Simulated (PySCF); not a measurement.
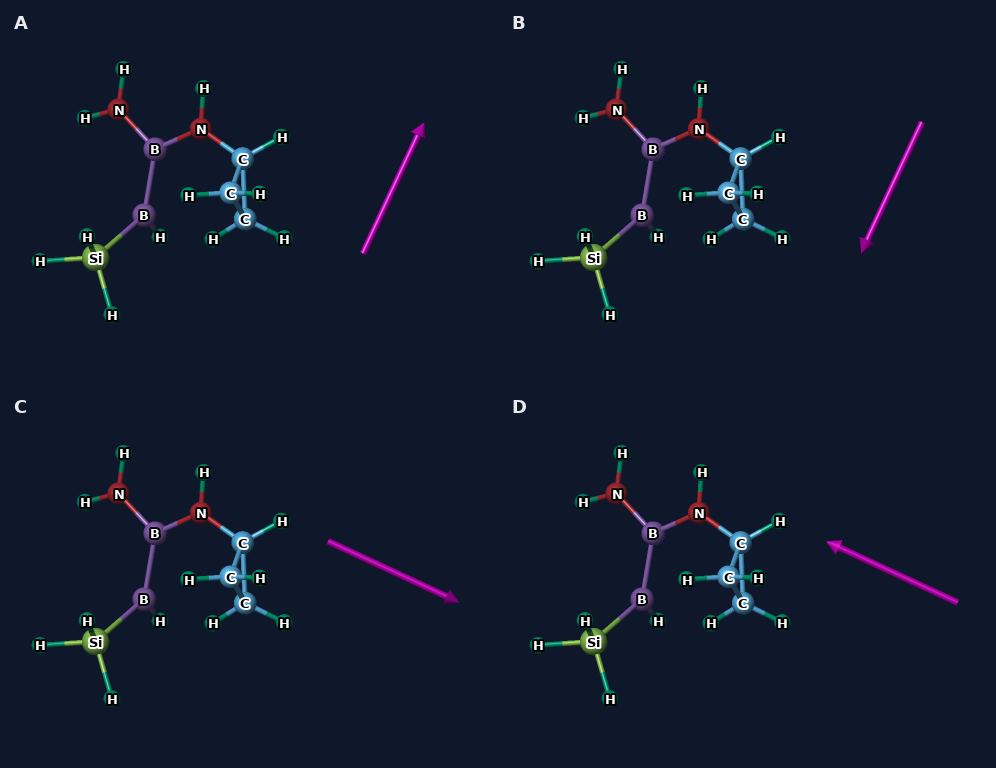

The same molecule four times, each with an arrow. The geometry was computed by an optimisation with GFN2-xTB. No frequency run is at hand to confirm it as a minimum. Method: PBE0/pcSseg-1, gas phase (PySCF 2.14.0).

**Which arrow points along the dipole moment, from the negative to the positive end?**

A. The dipole moment is 2.55 D.

The geometry is semi-empirical. Around B, Si such bond lengths and angles can be off by a tenth of an ångström or more and by several degrees, and values that hang on the shape move with them.

The PBE0/pcSseg-1 NMR shielding run behind this (20 atoms in its input) took 88 s of wall time on one thread of Arm Neoverse N1, with a peak memory of 0.92 GiB. The host was shared with other jobs.
